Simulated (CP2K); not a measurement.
**doublet [H2O3]+ at 4 levels**

We compute a comparison of 4 runs (UHF/STO-3G, UHF/3-21G, UB3LYP/6-31G*, GFN2-xTB) of doublet [H2O3]+. 

Program for the calculation: CP2K 2026.2.

3 further runs of the same task are left out: 3 that didn't finish.

## (1) Starting point

[H2O3]+: 5 atoms, total charge +1, spin state doublet. SMILES of the parent species: `OOO`. Geometry: relaxed at PBE0-D4/def2-TZVP. This is one conformer, not always the lowest. That shape belongs to the parent species and isn't relaxed for this state.

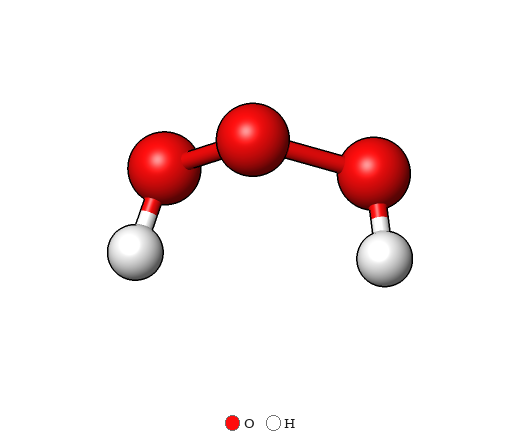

Viewed from a chosen angle; oxygen red, hydrogen white.

## (2) The energy at UHF/STO-3G (run 1)

The input, run.inp:

```
&global
    project run
    run_type ENERGY
    print_level MEDIUM
&end global

&force_eval
    method QUICKSTEP
    &dft
        basis_set_file_name ./sto_3g.basis
        potential_file_name POTENTIAL
        charge 1
        multiplicity 2
        uks T
        &qs
            method GAPW
            eps_default 1.0E-10
        &end qs
        &mgrid
            cutoff 280
            rel_cutoff 50
            ngrids 4
        &end mgrid
        &poisson
            periodic NONE
            poisson_solver MULTIPOLE
        &end poisson
        &scf
            scf_guess ATOMIC
            eps_scf 1.0E-07
            max_scf 100
            added_mos 10
            &diagonalization
                algorithm STANDARD
            &end diagonalization
            &mixing
                method DIRECT_P_MIXING
                alpha 0.4
            &end mixing
        &end scf
        ! exchange and correlation
        &xc
            &xc_functional NONE
            &end xc_functional
            &hf
                fraction 1
                &screening
                    eps_schwarz 1.0E-10
                &end screening
                &memory
                    max_memory 1050
                &end memory
            &end hf
        &end xc
        ! extra output
        &print
            &moments
                periodic F
                reference COM
                max_moment 1
            &end moments
            &mo ON
                energies T
                occupation_numbers T
                ndigits 6
                &each
                    qs_scf 0
                &end each
                add_last NUMERIC
            &end mo
            &lowdin ON
            &end lowdin
            &hirshfeld OFF
            &end hirshfeld
        &end print
    &end dft
    &subsys
        &cell
            abc 9.5 8.5 8.5
            periodic NONE
        &end cell
        &coord
            UNIT bohr
            O     -1.8298596    -1.3227516    -0.2761457
            O     -0.2525619    -0.0823543     1.4555427
            O      2.2168188    -0.1263282     0.4933697
            H     -2.4763160     0.0532903    -1.2948214
            H      2.3418998     1.4781438    -0.3779263
        &end coord
        &topology
            &center_coordinates
            &end center_coordinates
        &end topology
        &kind O
            basis_set STO-3G
            potential ALL
            lebedev_grid 194
            radial_grid 100
        &end kind
        &kind H
            basis_set STO-3G
            potential ALL
            lebedev_grid 194
            radial_grid 100
        &end kind
    &end subsys
&end force_eval
```

Run with:

```console
$ OMP_NUM_THREADS=1 cp2k.psmp -i run.inp > run.out 2>&1
```

Standard output:

```text
CP2K| version string:                                       CP2K version 2026.2
[...]
 GLOBAL| Method name                                                        CP2K
[...]
 GLOBAL| Run type                                                         ENERGY
[...]
 DFT| Spin unrestricted (spin-polarized) Kohn-Sham calculation               UKS
 DFT| Multiplicity                                                             2
[...]
 DFT| Charge                                                                   1
[...]
 QS| Method:                                                                GAPW
[...]
 QS| Density cutoff [a.u.]:                                                140.0
[...]
 QS| Relative density cutoff [a.u.]:                                        25.0
[...]
                             - Atoms:                                          5
[...]
                             - Spherical basis functions:                     17
[...]
 Number of electrons:                                                         13
[...]
     1 P_Mix/Diag. 0.40E+00    0.3     0.37793497      -216.5376903794 -2.17E+02
[...]
    46 DIIS/Diag.  0.20E-06    0.3     0.00000008      -222.2769756647 -8.53E-14
  *** SCF run converged in    46 steps ***
[...]
  Overlap energy of the core charge distribution:               0.00000007828360
  Self energy of the core charge distribution:               -221.55130860134435
  Core Hamiltonian energy:                                    -18.07111084942299
  Hartree energy:                                              62.05695678732305
  Exchange-correlation energy:                                  0.00000000000000
  Hartree-Fock Exchange energy:                               -24.98152571205589
[...]
 ENERGY| Total FORCE_EVAL ( QS ) energy [hartree]           -222.276975664693879
[...]
```

It took 13 s on 1 thread of Arm Neoverse V1, shared host; peak memory 0.42 GiB.

## (3) The energy at UHF/3-21G (run 2)

The input, job.inp:

```
&force_eval
   method QUICKSTEP
   &dft
      basis_set_file_name ./3_21g.basis
      potential_file_name POTENTIAL
      charge 1
      multiplicity 2
      spin_polarized T
      # Quickstep
      &qs
         method GAPW
         eps_default 1.0E-10
      &end qs
      &mgrid
         cutoff 280
         rel_cutoff 50
         ngrids 4
      &end mgrid
      # isolated system
      &poisson
         periodic NONE
         poisson_solver MULTIPOLE
      &end poisson
      # SCF settings
      &scf
         scf_guess ATOMIC
         eps_scf 1.0E-06
         max_scf 50
         &ot ON
            minimizer DIIS
            preconditioner FULL_ALL
         &end ot
         &outer_scf
            eps_scf 1.0E-06
            max_scf 5
         &end outer_scf
      &end scf
      # exchange and correlation
      &xc
         &xc_functional NONE
         &end xc_functional
         &hf
            fraction 1
            &screening
               eps_schwarz 1.0E-10
               screen_on_initial_p F
            &end screening
            &interaction_potential
               potential_type COULOMB
            &end interaction_potential
            &memory
               max_memory 1050
            &end memory
         &end hf
      &end xc
      # extra output
      &print
         &moments
            periodic F
            reference COM
            max_moment 1
         &end moments
         &mo_cubes
            nlumo 3
            nhomo -1
            write_cube F
         &end mo_cubes
         &lowdin ON
         &end lowdin
         &hirshfeld OFF
         &end hirshfeld
         &mo_molden ON
            ndigits 8
            nlumo 3
         &end mo_molden
      &end print
   &end dft
   &subsys
      # box in angstrom
      &cell
         abc [angstrom] 9.5 8.5 8.5
         periodic NONE
      &end cell
      &coord
         O     -0.968320    -0.699970    -0.146130
         O     -0.133650    -0.043580     0.770240
         O      1.173090    -0.066850     0.261080
         H     -1.310410     0.028200    -0.685190
         H      1.239280     0.782200    -0.199990
      &end coord
      &topology
         &center_coordinates
         &end center_coordinates
      &end topology
      &kind O
         basis_set 3-21G
         potential ALL
         lebedev_grid 194
         radial_grid 100
      &end kind
      &kind H
         basis_set 3-21G
         potential ALL
         lebedev_grid 194
         radial_grid 100
      &end kind
   &end subsys
&end force_eval
&global
   project_name job
   run_type ENERGY
   print_level MEDIUM
&end global
```

Run with:

```console
$ OMP_NUM_THREADS=1 cp2k.psmp -i job.inp -o job.out
```

Standard output:

```text
CP2K| version string:                                       CP2K version 2026.2
[...]
 GLOBAL| Method name                                                        CP2K
[...]
 GLOBAL| Run type                                                         ENERGY
[...]
 DFT| Spin unrestricted (spin-polarized) Kohn-Sham calculation               UKS
 DFT| Multiplicity                                                             2
[...]
 DFT| Charge                                                                   1
[...]
 QS| Method:                                                                GAPW
[...]
 QS| Density cutoff [a.u.]:                                                140.0
[...]
 QS| Relative density cutoff [a.u.]:                                        25.0
[...]
                             - Atoms:                                          5
[...]
                             - Spherical basis functions:                     31
[...]
 Number of electrons:                                                         13
[...]
     1 OT DIIS     0.15E+00    0.3     0.16876750      -217.1437978331 -2.17E+02
[...]
    37 OT DIIS     0.15E+00    0.3     0.00000077      -223.9059001627 -4.33E-10
  *** SCF run converged in    37 steps ***
[...]
  Overlap energy of the core charge distribution:               0.00000007828359
  Self energy of the core charge distribution:               -221.55130860134435
  Core Hamiltonian energy:                                    -18.48556620394848
  Hartree energy:                                              62.46115034128955
  Exchange-correlation energy:                                  0.00000000000000
  Hartree-Fock Exchange energy:                               -24.81549756115574
[...]
 HOMO - LUMO gap [eV] :   15.517947
 ENERGY| Total FORCE_EVAL ( QS ) energy [hartree]           -223.905900162742199
[...]
```

It took 27 s on 1 thread of Arm Neoverse V1, shared host; peak memory 0.42 GiB.

Run 3 isn't shown in full; the table further down has it.

## (4) A single-point energy at GFN2-xTB (run 4)

The input, gas.inp:

```
&GLOBAL
  PROJECT gas
  RUN_TYPE ENERGY
  PRINT_LEVEL MEDIUM
&END GLOBAL
&FORCE_EVAL
  METHOD QS
  &DFT
    CHARGE 1
    MULTIPLICITY 2
    LSD T
    &QS
      METHOD XTB
      EPS_DEFAULT 1.0E-10
      &XTB
        GFN_TYPE TBLITE
        &TBLITE
          METHOD GFN2
        &END TBLITE
        CHECK_ATOMIC_CHARGES F
      &END XTB
    &END QS
    &POISSON
      PERIODIC NONE
      POISSON_SOLVER ANALYTIC
    &END POISSON
    &SCF
      SCF_GUESS ATOMIC
      EPS_SCF 1.0E-07
      MAX_SCF 150
      ADDED_MOS 4
      &DIAGONALIZATION
        ALGORITHM STANDARD
      &END DIAGONALIZATION
      &MIXING
        METHOD DIRECT_P_MIXING
        ALPHA 0.4
      &END MIXING
      &SMEAR ON
        METHOD FERMI_DIRAC
        ELECTRONIC_TEMPERATURE [K] 300
        FIXED_MAGNETIC_MOMENT 1.0
      &END SMEAR
    &END SCF
    &PRINT
      &MOMENTS
        PERIODIC F
        REFERENCE COM
        MAX_MOMENT 1
      &END MOMENTS
      &MO ON
        ENERGIES T
        OCCUPATION_NUMBERS T
        NDIGITS 6
        &EACH
          QS_SCF 0
        &END EACH
        ADD_LAST NUMERIC
      &END MO
      &HIRSHFELD OFF
      &END HIRSHFELD
    &END PRINT
  &END DFT
  &SUBSYS
    # box in angstrom
    &CELL
      ABC [angstrom] 18.5 17.5 17.5
      PERIODIC NONE
    &END CELL
    &COORD
      O     -0.968320    -0.699970    -0.146130
      O     -0.133650    -0.043580     0.770240
      O      1.173090    -0.066850     0.261080
      H     -1.310410     0.028200    -0.685190
      H      1.239280     0.782200    -0.199990
    &END COORD
    &TOPOLOGY
      &CENTER_COORDINATES
      &END CENTER_COORDINATES
    &END TOPOLOGY
  &END SUBSYS
&END FORCE_EVAL
```

Run with:

```console
$ OMP_NUM_THREADS=1 cp2k.psmp -i gas.inp -o gas.out
```

Standard output:

```text
CP2K| version string:                                       CP2K version 2026.2
[...]
 GLOBAL| Method name                                                        CP2K
[...]
 GLOBAL| Run type                                                         ENERGY
[...]
                             - Atoms:                                          5
[...]
                             - Spherical basis functions:                     14
[...]
 Number of electrons:                                                         10
[...]
  *** SCF run converged in    16 steps ***
[...]
  Fermi energy:                                                -0.66530257227273
[...]
 TB_DIPOLE| Moment [Debye]         -0.49710513       3.15517562      -2.28737468
 TB_DIPOLE| Derivative [a.u.]       0.00000000       0.00000000       0.00000000
[...]
 ENERGY| Total FORCE_EVAL ( QS ) energy [hartree]            -12.414692143234484
[...]
```

It took 0.3 s on 1 thread of Arm Neoverse V1, shared host.

## (5) Overview of the runs

```tsv
run	level	SCF convergence threshold	iteration cap	energy (Eh)	HOMO energy (eV)	LUMO energy (eV)	⟨S²⟩	wall time
1	UHF/STO-3G	1e-07	100	-222.276976	-21.38	-5.05	0.787	13 s
2	UHF/3-21G	1e-06	50	-223.905900	-23.25	-7.74	0.810	27 s
3	UB3LYP/6-31G* (spherical functions)	1e-06	40	-226.247343	-17.56	-14.87	0.753	2.6 min
4	GFN2-xTB	1e-07	150	-12.414692	-21.56	-21.26	–	0.3 s
```

## (6) Summary of results

```
                                 quantity         value
                      run 4: total energy  -12.41469 Eh
run 4: HOMO energy (highest over α and β)     -21.56 eV
 run 4: LUMO energy (lowest over α and β)     -21.26 eV
                 run 4: dispersion energy  -1.97 kJ/mol
```

In words: In run 1 the basis is minimal, so the values are rough. All runs together took 3.2 min, the longest 2.6 min.
